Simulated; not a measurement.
Run report: CH4GaNSi, nudged elastic band

CH4GaNSi, SMILES N#C[SiH2][GaH2], computed with RKS revPBE/def2-SVP.

One setting was made poor on purpose. It belongs to a series of runs on one base structure; here: band between the two ends. Figures and captions count atoms from 1; the log counts them from 0 in places.

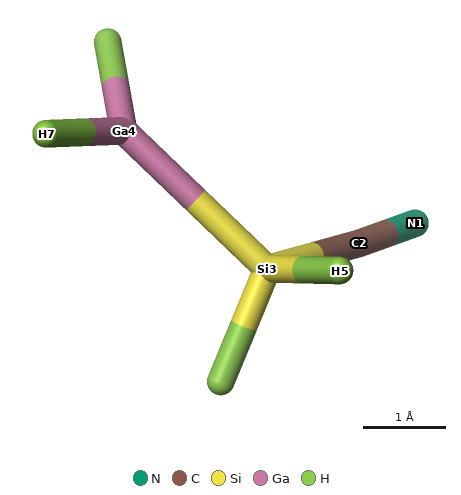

Figure 1. The input geometry (stick view, seen at an oblique angle; atoms are numbered from 1 in the order of the input). Sticks mark near contacts.

## Input
```yaml
crystal:
  periodic: [false, false, false]
  atoms:
    - { symbol: "N", position_ang: [2.017131, -0.844556, 2.137839] }
    - { symbol: C, position_ang: [1.406681, -0.201951, 1.362915] }
    - { symbol: Si, position_ang: [0.398573, 0.745444, 0.100378] }
    - { symbol: Ga, position_ang: [-1.293586, -0.679826, -0.949136] }
    - { symbol: H, position_ang: [1.382313, 1.302423, -0.895351] }
    - { symbol: H, position_ang: [-0.227506, 1.902477, 0.836352] }
    - { symbol: H, position_ang: [-2.133855, -0.066464, -2.147636] }
    - { symbol: H, position_ang: [-1.549741, -2.157547, -0.44536] }
basis:
  gaussian: { orbitals: def2-SVP }
hamiltonian:
  xc: revpbe
neb:
  order_check: false
  images: 3
  f_tol: 0.05
  max_iterations: 60
  initial_path: idpp
  climbing: true
  final_atoms:
    - { symbol: "N", position_ang: [1.4612953, -0.71934533, 2.43723735] }
    - { symbol: C, position_ang: [1.13154169, -0.11368586, 1.48245438] }
    - { symbol: Si, position_ang: [0.51865031, 0.77138062, -0.05482919] }
    - { symbol: Ga, position_ang: [-1.25638407, -0.6816716, -0.92562298] }
    - { symbol: H, position_ang: [1.70946552, 0.92512426, -0.96279397] }
    - { symbol: H, position_ang: [0.06800026, 2.13375609, 0.39780667] }
    - { symbol: H, position_ang: [-2.7707596, -0.37189145, -0.5756904] }
    - { symbol: H, position_ang: [-0.8617994, -1.94366672, -1.79856084] }
```

Hardware: 2 threads of Intel Xeon (Sapphire Rapids), 16 GiB of memory available, shared host.

Command:
```bash
dft run input.yaml --threads 2 --pin off --max-ram 3072MiB --backend cpu --events-out ev --progress --plain --runs-dir out
```

## What the program printed
```
Engine: dft, x86_64-unknown-linux-gnu
Functional definition: revPBE
  parameter kappa = 1.245
  parameter beta = 0.06672455060314922
  exchange = pbe_x(kappa = kappa, mu = beta*pi^2/3)
  correlation = pbe_c(beta = beta)
1113 factors; their error is unknown
mean field evaluation 1: about -62824.4494 eV, gradient 4.9e1 eV
mean field evaluation 2: about -62733.0187 eV, gradient 1.4e2 eV
mean field evaluation 4: about -62828.2864 eV, gradient 1.9e1 eV
mean field evaluation 8: about -62829.6345 eV, gradient 5.0e-1 eV
mean field evaluation 16: about -62829.5644 eV, gradient 2.7e-4 eV
mean field -62829.56443189 eV, -2308.9439054635 hartree, gradient 5.1e-5 eV, S^2 0.000000; 0 other end points of the search recorded, 0 dependent functions left out
the calculation of the forces begins
reference -62829.56448102 eV, -2308.9439072689 hartree; 31, 31 occupied and 67, 67 virtual orbitals, 1113 factors
1113 factors; their error is unknown
mean field evaluation 32: about -62829.5581 eV, gradient 1.4e-2 eV
mean field -62829.55812905 eV, -2308.9436738385 hartree, gradient 1.1e-5 eV, S^2 0.000000; 0 other end points of the search recorded, 0 dependent functions left out
the calculation of the forces begins
reference -62829.55817818 eV, -2308.9436756440 hartree; 31, 31 occupied and 67, 67 virtual orbitals, 1113 factors
NEB end point (image 0): max|allowed force component| = 8.262e-3 eV/Å (the criterion of neb.relax_end_points is 1.000e-2)
NEB end point (image 4): max|allowed force component| = 1.193e-2 eV/Å (the criterion of neb.relax_end_points is 1.000e-2)
1113 factors; their error is unknown
mean field -62829.49903621 eV, -2308.9415022168 hartree, gradient 4.2e-5 eV, S^2 0.000000; 0 other end points of the search recorded, 0 dependent functions left out
the calculation of the forces begins
reference -62829.49908505 eV, -2308.9415040117 hartree; 31, 31 occupied and 67, 67 virtual orbitals, 1113 factors
1113 factors; their error is unknown
mean field evaluation 64: about -62829.5258 eV, gradient 1.2e0 eV
mean field -62829.45811818 eV, -2308.9399985070 hartree, gradient 5.2e-5 eV, S^2 0.000000; 0 other end points of the search recorded, 0 dependent functions left out
the calculation of the forces begins
reference -62829.45816703 eV, -2308.9400003021 hartree; 31, 31 occupied and 67, 67 virtual orbitals, 1113 factors
1113 factors; their error is unknown
mean field -62829.49319839 eV, -2308.9412876809 hartree, gradient 4.9e-5 eV, S^2 0.000000; 0 other end points of the search recorded, 0 dependent functions left out
the calculation of the forces begins
reference -62829.49324709 eV, -2308.9412894705 hartree; 31, 31 occupied and 67, 67 virtual orbitals, 1113 factors
NEB iter   1: max|band force component| = 8.776e-1 eV/Å  barrier→ = 0.1063 eV  barrier← = 0.1000 eV  Δτ_max = 0.1663 Å  (140 SCF iters)
these checks for a lower state are left out or cut short: starts, cluster_reference, orbital_swaps, neighbouring_geometries, increment
1113 factors; their error is unknown
mean field evaluation 96: about -62829.5937 eV, gradient 6.0e0 eV
mean field -62829.55767080 eV, -2308.9436569982 hartree, gradient 2.6e-5 eV, S^2 0.000000; 0 other end points of the search recorded, 0 dependent functions left out
the calculation of the forces begins
reference -62829.55771969 eV, -2308.9436587947 hartree; 31, 31 occupied and 67, 67 virtual orbitals, 1113 factors
these checks for a lower state are left out or cut short: starts, cluster_reference, orbital_swaps, neighbouring_geometries, increment
1113 factors; their error is unknown
mean field -62829.55037569 eV, -2308.9433889077 hartree, gradient 8.9e-6 eV, S^2 0.000000; 0 other end points of the search recorded, 0 dependent functions left out
the calculation of the forces begins
reference -62829.55042452 eV, -2308.9433907023 hartree; 31, 31 occupied and 67, 67 virtual orbitals, 1113 factors
these checks for a lower state are left out or cut short: starts, cluster_reference, orbital_swaps, neighbouring_geometries, increment
1113 factors; their error is unknown
mean field -62829.55232013 eV, -2308.9434603645 hartree, gradient 9.8e-6 eV, S^2 0.000000; 0 other end points of the search recorded, 0 dependent functions left out
the calculation of the forces begins
reference -62829.55236916 eV, -2308.9434621664 hartree; 31, 31 occupied and 67, 67 virtual orbitals, 1113 factors
NEB iter   2: max|band force component| = 1.765e-1 eV/Å  barrier→ = 0.0141 eV  barrier← = 0.0078 eV  CI = image 2  Δτ_max = 0.0578 Å  (86 SCF iters)
these checks for a lower state are left out or cut short: starts, cluster_reference, orbital_swaps, neighbouring_geometries, increment
1113 factors; their error is unknown
mean field -62829.56298692 eV, -2308.9438523621 hartree, gradient 1.9e-5 eV, S^2 0.000000; 0 other end points of the search recorded, 0 dependent functions left out
the calculation of the forces begins
reference -62829.56303601 eV, -2308.9438541661 hartree; 31, 31 occupied and 67, 67 virtual orbitals, 1113 factors
these checks for a lower state are left out or cut short: starts, cluster_reference, orbital_swaps, neighbouring_geometries, increment
1113 factors; their error is unknown
mean field evaluation 128: about -62829.5588 eV, gradient 3.2e-4 eV
mean field -62829.55879458 eV, -2308.9436982963 hartree, gradient 1.9e-5 eV, S^2 0.000000; 0 other end points of the search recorded, 0 dependent functions left out
the calculation of the forces begins
reference -62829.55884353 eV, -2308.9437000953 hartree; 31, 31 occupied and 67, 67 virtual orbitals, 1113 factors
these checks for a lower state are left out or cut short: starts, cluster_reference, orbital_swaps, neighbouring_geometries, increment
1113 factors; their error is unknown
mean field -62829.55693757 eV, -2308.9436300523 hartree, gradient 2.0e-5 eV, S^2 0.000000; 0 other end points of the search recorded, 0 dependent functions left out
the calculation of the forces begins
reference -62829.55698677 eV, -2308.9436318604 hartree; 31, 31 occupied and 67, 67 virtual orbitals, 1113 factors
NEB iter   3: max|band force component| = 5.994e-2 eV/Å  barrier→ = 0.0075 eV  barrier← = 0.0012 eV  CI = image 3  Δτ_max = 0.0147 Å  (87 SCF iters)
these checks for a lower state are left out or cut short: starts, cluster_reference, orbital_swaps, neighbouring_geometries, increment
1113 factors; their error is unknown
mean field -62829.56343947 eV, -2308.9438689927 hartree, gradient 2.1e-5 eV, S^2 0.000000; 0 other end points of the search recorded, 0 dependent functions left out
the calculation of the forces begins
reference -62829.56348850 eV, -2308.9438707948 hartree; 31, 31 occupied and 67, 67 virtual orbitals, 1113 factors
these checks for a lower state are left out or cut short: starts, cluster_reference, orbital_swaps, neighbouring_geometries, increment
1113 factors; their error is unknown
mean field -62829.55951647 eV, -2308.9437248254 hartree, gradient 2.0e-5 eV, S^2 0.000000; 0 other end points of the search recorded, 0 dependent functions left out
the calculation of the forces begins
reference -62829.55956540 eV, -2308.9437266233 hartree; 31, 31 occupied and 67, 67 virtual orbitals, 1113 factors
these checks for a lower state are left out or cut short: starts, cluster_reference, orbital_swaps, neighbouring_geometries, increment
1113 factors; their error is unknown
mean field -62829.55738226 eV, -2308.9436463947 hartree, gradient 2.0e-5 eV, S^2 0.000000; 0 other end points of the search recorded, 0 dependent functions left out
the calculation of the forces begins
reference -62829.55743143 eV, -2308.9436482013 hartree; 31, 31 occupied and 67, 67 virtual orbitals, 1113 factors
1113 factors; their error is unknown
mean field evaluation 160: about -62829.5634 eV, gradient 2.1e-5 eV
mean field -62829.56343947 eV, -2308.9438689927 hartree, gradient 2.1e-5 eV, S^2 0.000000; 1 other end points of the search recorded, 0 dependent functions left out
the calculation of the forces begins
reference -62829.56348850 eV, -2308.9438707948 hartree; 31, 31 occupied and 67, 67 virtual orbitals, 1113 factors
1113 factors; their error is unknown
mean field evaluation 192: about -62829.6269 eV, gradient 2.4e-2 eV
mean field -62829.55951647 eV, -2308.9437248254 hartree, gradient 2.0e-5 eV, S^2 0.000000; 1 other end points of the search recorded, 0 dependent functions left out
the calculation of the forces begins
reference -62829.55956540 eV, -2308.9437266233 hartree; 31, 31 occupied and 67, 67 virtual orbitals, 1113 factors
1113 factors; their error is unknown
mean field -62829.55738226 eV, -2308.9436463947 hartree, gradient 2.0e-5 eV, S^2 0.000000; 1 other end points of the search recorded, 0 dependent functions left out
the calculation of the forces begins
reference -62829.55743143 eV, -2308.9436482013 hartree; 31, 31 occupied and 67, 67 virtual orbitals, 1113 factors
NEB iter   4: max|band force component| = 2.947e-2 eV/Å  barrier→ = 0.0070 eV  barrier← = 0.0007 eV  CI = image 3  Δτ_max = 0.0000 Å  (175 SCF iters)
```

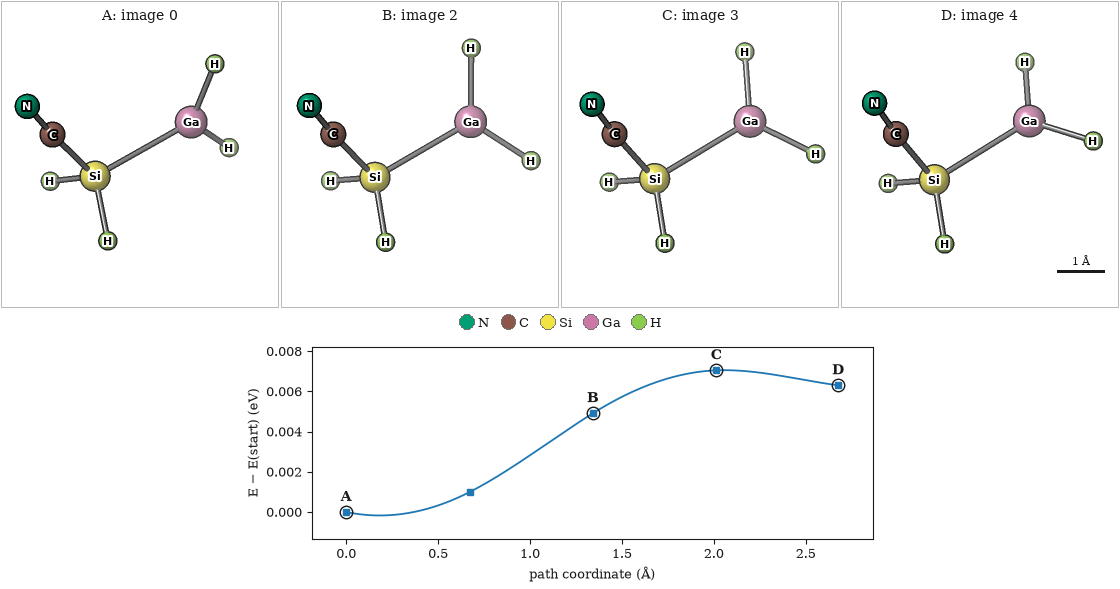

Figure 2. Images of the last band (counted from 0; ball-and-stick, seen at a tilt) above the energy along the path; the line is a cubic interpolation that uses the forces. The highest image is number 3, 0.007 eV above the start and 0.001 eV above the end (the climbing image); the end lies 0.006 eV above the start. The path is 2.68 Å long. The band converged in 4 iterations.

```
Total energy: -62829.55743143 eV, -2308.9436482013 hartree
Atom 0 at     1.183627    -0.500532     2.683861 Å, force    -0.004192     0.000650     0.000663 eV/Å
Atom 1 at     0.962420     0.004865     1.643435 Å, force     0.010788    -0.010986     0.010258 eV/Å
Atom 2 at     0.529539     0.733848    -0.028415 Å, force    -0.022461     0.006904    -0.016007 eV/Å
Atom 3 at    -1.159378    -0.740824    -1.028499 Å, force    -0.004948     0.011551     0.005533 eV/Å
Atom 4 at     1.813306     0.787876    -0.815313 Å, force    -0.000270    -0.004034    -0.001799 eV/Å
Atom 5 at     0.062607     2.140271     0.232442 Å, force     0.008362     0.000451     0.001684 eV/Å
Atom 6 at    -2.592136    -0.165603    -1.391267 Å, force     0.003904    -0.005382    -0.002586 eV/Å
Atom 7 at    -0.799975    -2.259902    -1.296245 Å, force     0.008817     0.000847     0.002253 eV/Å
Dipole moment:    -0.260859     0.179388    -0.694262 e Å
this run last wrote the band of iteration 4 to [file]
```

## The last band as extended XYZ (Å, eV, eV/Å)
```
8
Properties=species:S:1:pos:R:3:forces:R:3 image=0 energy=-62829.56443
N     2.0171   -0.8446    2.1378   -0.0032   0.0026   0.0053
C     1.4067   -0.2020    1.3629    0.0081  -0.0083  -0.0015
Si    0.3986    0.7454    0.1004   -0.0076   0.0042  -0.0029
Ga   -1.2936   -0.6798   -0.9491    0.0013   0.0001  -0.0011
H     1.3823    1.3024   -0.8954    0.0015   0.0012  -0.0017
H    -0.2275    1.9025    0.8364    0.0007   0.0007   0.0008
H    -2.1339   -0.0665   -2.1476   -0.0011   0.0000   0.0015
H    -1.5497   -2.1575   -0.4454    0.0003  -0.0005  -0.0004
8
Properties=species:S:1:pos:R:3:forces:R:3 image=1 energy=-62829.56344
N     1.7742   -0.7350    2.3716   -0.0011   0.0052   0.0036
C     1.2766   -0.1379    1.4872    0.0128  -0.0171   0.0042
Si    0.4302    0.7378    0.0650   -0.0244   0.0110  -0.0091
Ga   -1.2537   -0.7012   -0.9819   -0.0060   0.0007   0.0003
H     1.5165    1.1168   -0.9093    0.0010  -0.0003  -0.0017
H    -0.1540    2.0050    0.6321    0.0061  -0.0007   0.0021
H    -2.3205   -0.0232   -1.9421    0.0086  -0.0018  -0.0012
H    -1.2693   -2.2623   -0.7226    0.0031   0.0029   0.0018
8
Properties=species:S:1:pos:R:3:forces:R:3 image=2 energy=-62829.55952
N     1.4924   -0.6233    2.5550   -0.0023   0.0050   0.0033
C     1.1253   -0.0702    1.5825    0.0135  -0.0218   0.0083
Si    0.4725    0.7362    0.0232   -0.0299   0.0135  -0.0150
Ga   -1.2087   -0.7202   -1.0110   -0.0072   0.0078   0.0031
H     1.6625    0.9447   -0.8788    0.0006  -0.0013  -0.0034
H    -0.0559    2.0849    0.4321    0.0098   0.0001   0.0037
H    -2.4824   -0.0616   -1.6910    0.0098  -0.0069  -0.0039
H    -1.0057   -2.2904   -1.0121    0.0056   0.0037   0.0039
8
Properties=species:S:1:pos:R:3:forces:R:3 image=3 energy=-62829.55738
N     1.1836   -0.5005    2.6839   -0.0042   0.0006   0.0007
C     0.9624    0.0049    1.6434    0.0108  -0.0110   0.0103
Si    0.5295    0.7338   -0.0284   -0.0225   0.0069  -0.0160
Ga   -1.1594   -0.7408   -1.0285   -0.0049   0.0116   0.0055
H     1.8133    0.7879   -0.8153   -0.0003  -0.0040  -0.0018
H     0.0626    2.1403    0.2324    0.0084   0.0005   0.0017
H    -2.5921   -0.1656   -1.3913    0.0039  -0.0054  -0.0026
H    -0.8000   -2.2599   -1.2962    0.0088   0.0008   0.0023
8
Properties=species:S:1:pos:R:3:forces:R:3 image=4 energy=-62829.55813
N     1.0117   -0.4290    2.7176   -0.0038  -0.0090   0.0011
C     0.8729    0.0512    1.6512    0.0099   0.0097  -0.0021
Si    0.5636    0.7381   -0.0678   -0.0119  -0.0025   0.0013
Ga   -1.1296   -0.7580   -1.0244    0.0001   0.0003   0.0065
H     1.8905    0.7245   -0.7785    0.0010  -0.0032   0.0019
H     0.1245    2.1645    0.1238    0.0008   0.0034  -0.0048
H    -2.6604   -0.3508   -0.9727    0.0014   0.0009  -0.0011
H    -0.6732   -2.1406   -1.6492    0.0026   0.0004  -0.0028
```

## Results in brief

| quantity | value |
| --- | --- |
| outcome | converged |
| highest image above the start | 0.007 eV |
| highest image above the end | 0.001 eV |
| wall time | 20 s (CPU time 38 s) |
| peak memory | 0.15 GiB |

## Remarks

A deliberately poor setting: few images. Whether the highest image is a saddle point, and of what order, was not checked.
